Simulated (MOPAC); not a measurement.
Single-point calculation, with input and output: AlHOF

AlHOF, multiplicity 2, SMILES [O][AlH][F], computed with MNDOD, ROHF (MOPAC 23.2.5).

The geometry was optimised with MNDOD.

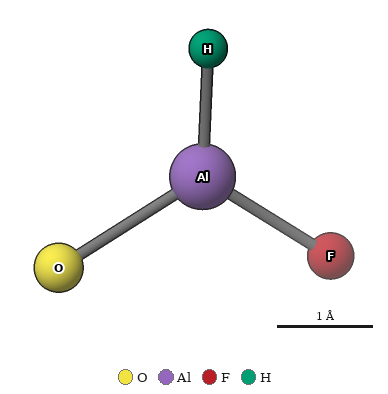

*The structure as given in the input (ball-and-stick view, seen at a tilt). Sticks mark near contacts.*

Bond lengths as drawn: Al–F 1.74 Å, Al–H 1.42 Å and Al–O 1.80 Å.

Input file (input.mop)
```
DOUBLET 1SCF RHF MNDOD AUX(PRECISION=6) T=10M THREADS=1
AlFHO charge 0

O     -0.131902 +1    -1.080334 +1     1.345882 +1
Al     0.077855 +1     0.048939 +1    -0.036871 +1
F     -1.165380 +1    -0.018068 +1    -1.246793 +1
H      1.196614 +1     0.925668 +1    -0.106927 +1
```

Launch command:
```bash
mopac input.mop
```

What the program printed
```
MOPAC v23.2.5
MNDOD CALCULATION RESULTS

 *  MNDOD      - The MNDOD Hamiltonian to be used
 *  DOUBLET    - SPIN STATE DEFINED AS A DOUBLET
 *  RHF        - RESTRICTED HARTREE-FOCK CALCULATION
 *  1SCF       - DO 1 SCF AND THEN STOP
 *  THREADS=1  - MULTI-THREADING NOT USED
 *  AUX        - OUTPUT AUXILIARY INFORMATION
DOUBLET 1SCF RHF MNDOD AUX(PRECISION=6) T=10M THREADS=1
 AlFHO charge 0

   ATOM   CHEMICAL          X               Y               Z
  NUMBER   SYMBOL      (ANGSTROMS)     (ANGSTROMS)     (ANGSTROMS)

     1       O         -0.13190200  *  -1.08033400  *   1.34588200  *
     2      Al          0.07785500  *   0.04893900  *  -0.03687100  *
     3       F         -1.16538000  *  -0.01806800  *  -1.24679300  *
     4       H          1.19661400  *   0.92566800  *  -0.10692700  *

          CARTESIAN COORDINATES

    NO.       ATOM           X           Y           Z

     1         O         -0.1319     -1.0803      1.3459
     2        Al          0.0779      0.0489     -0.0369
     3         F         -1.1654     -0.0181     -1.2468
     4         H          1.1966      0.9257     -0.1069

           Empirical Formula: H O Al F  =     4 atoms

      MOLECULAR POINT GROUP   :   Cs

 DOUBLET STATE CALCULATION

      THERE ARE    8 DOUBLY FILLED LEVELS

      RHF CALCULATION, NO. OF DOUBLY OCCUPIED LEVELS = 8

                       NO. OF SINGLY OCCUPIED LEVELS =    1

 -------------------------------------------------------------------------------
 DOUBLET 1SCF RHF MNDOD AUX(PRECISION=6) T=10M THREADS=1
 AlFHO charge 0

     1SCF WAS SPECIFIED, SO BFGS WAS NOT USED
     SCF FIELD WAS ACHIEVED

                              MNDOD CALCULATION

          FINAL HEAT OF FORMATION =        -90.52321 KCAL/MOL =    -378.74910 KJ/MOL

          COSMO AREA              =         89.70 SQUARE ANGSTROMS
          COSMO VOLUME            =         74.76 CUBIC ANGSTROMS

          IONIZATION POTENTIAL    =         14.654765 EV          STATE:   1 DOUBLET A'
          HOMO (SOMO) LUMO (EV)   =      -13.281 ( -8.232) -0.016
          NO. OF FILLED LEVELS    =          8
          AND NO. OF OPEN LEVELS  =          1
          MOLECULAR WEIGHT        =         62.9872         POINT GROUP:  Cs

          MOLECULAR DIMENSIONS (Angstroms)

            Atom       Atom       Distance
            F     3    O     1     2.98638
            H     4    O     1     2.36732
            O     1   Al     2     0.00001

          SCF CALCULATIONS        =          1

          WALL-CLOCK TIME         =      0.020 SECONDS
          COMPUTATION TIME        =      0.016 SECONDS

   ATOM   CHEMICAL          X               Y               Z
  NUMBER   SYMBOL      (ANGSTROMS)     (ANGSTROMS)     (ANGSTROMS)

     1       O         -0.13190200  *  -1.08033400  *   1.34588200  *
     2      Al          0.07785500  *   0.04893900  *  -0.03687100  *
     3       F         -1.16538000  *  -0.01806800  *  -1.24679300  *
     4       H          1.19661400  *   0.92566800  *  -0.10692700  *

                             CARTESIAN COORDINATES

   1    O       -0.131902000    -1.080334000     1.345882000
   2   Al        0.077855000     0.048939000    -0.036871000
   3    F       -1.165380000    -0.018068000    -1.246793000
   4    H        1.196614000     0.925668000    -0.106927000

           Empirical Formula: H O Al F  =     4 atoms

      MOLECULAR POINT GROUP   :   Cs

                  EIGENVALUES
 -43.77076 -37.12896 -16.65275 -16.02161 -15.83567 -14.72132 -13.48677 -13.28118
  -8.23232  -0.01634   1.43991   2.78393   3.32373  12.60674  13.06939  13.14756
  14.51970  15.53078

              NET ATOMIC CHARGES AND DIPOLE CONTRIBUTIONS

  ATOM NO.   TYPE          CHARGE      No. of ELECS.   s-Pop       p-Pop       d-Pop
    1          O          -0.216121        6.2161     1.87883     4.33729
    2         Al           0.740161        2.2598     0.72256     1.19933     0.33795
    3          F          -0.292507        7.2925     1.81677     5.47574
    4          H          -0.231532        1.2315     1.23153
 DIPOLE           X         Y         Z       TOTAL
 POINT-CHG.     0.720     0.291     0.342     0.849
 HYBRID         0.040     0.310    -0.398     0.506
 SUM            0.761     0.601    -0.055     0.971

          ATOMIC ORBITAL ELECTRON POPULATIONS

     Atom    s        px        py        pz      x^2-y^2     xz        z^2       yz        xy
    1  O   1.87883   1.19194   1.62342   1.52194
    2 Al   0.72256   0.44539   0.38103   0.37292   0.04662   0.07867   0.09188   0.06290   0.05789
    3  F   1.81677   1.79856   1.88264   1.79454
    4  H   1.23153

 *                    *
 * JOB ENDED NORMALLY *
 *                    *

 TOTAL JOB TIME:             0.03 SECONDS

 == MOPAC DONE ==
```

Key numbers

| quantity | value |
| --- | --- |
| outcome | converged |
| heat of formation | −90.52 kcal/mol |
| basis functions | 18 |
| dipole moment | 0.97 D |
| hardware | 1 thread of Arm Neoverse N1, 16 GiB of memory available, shared host |
| peak memory | 0.081 GiB |

MOPAC's energies along a path are heats of formation.
